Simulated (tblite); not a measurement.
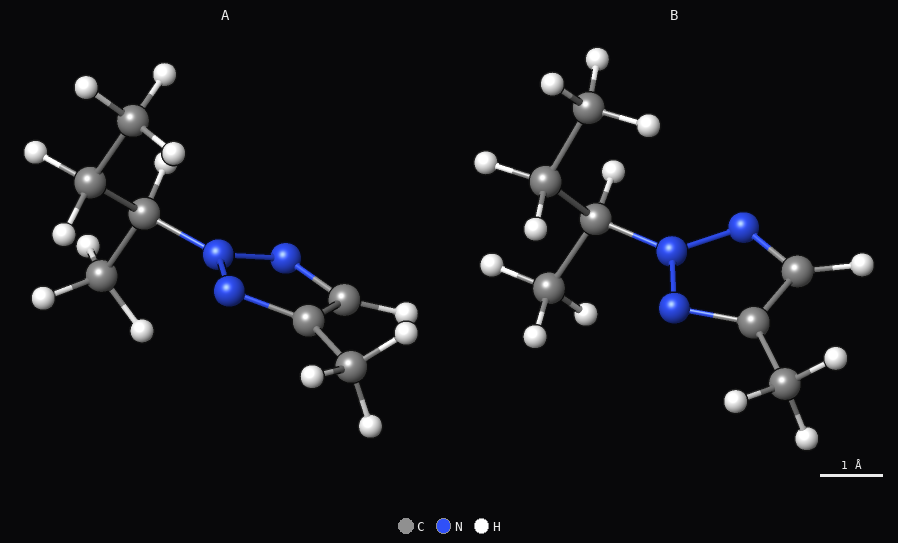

Two geometries of C7H13N3, drawn at one scale. One is the start of a relaxation, the other its converged end. The picture is a ball-and-stick view, seen from a free direction.

Theory: tblite, GFN2-xTB geometry optimisation, gas phase. 

### Which of the two is the end point?

Structure B is the relaxed one. An H atom moves most after the best rigid fit: 1.06 Å. By element the largest moves are H 1.06 Å, N 0.61 Å, C 0.56 Å. Among the contacts that change: C–H 1.147 → 1.087 Å, C–N 1.376 → 1.329 Å, C–H 1.124 → 1.091 Å, C–C 1.504 → 1.531 Å. Bond angles that change, for instance: C–C–C 123.8° → 129.7°, H–C–H 114.0° → 108.3°, C–N–N 127.7° → 122.6°. Groups turn about C–C by about 50°, C–N by about 30°. The energy falls by 0.709 eV in 141 geometry steps.
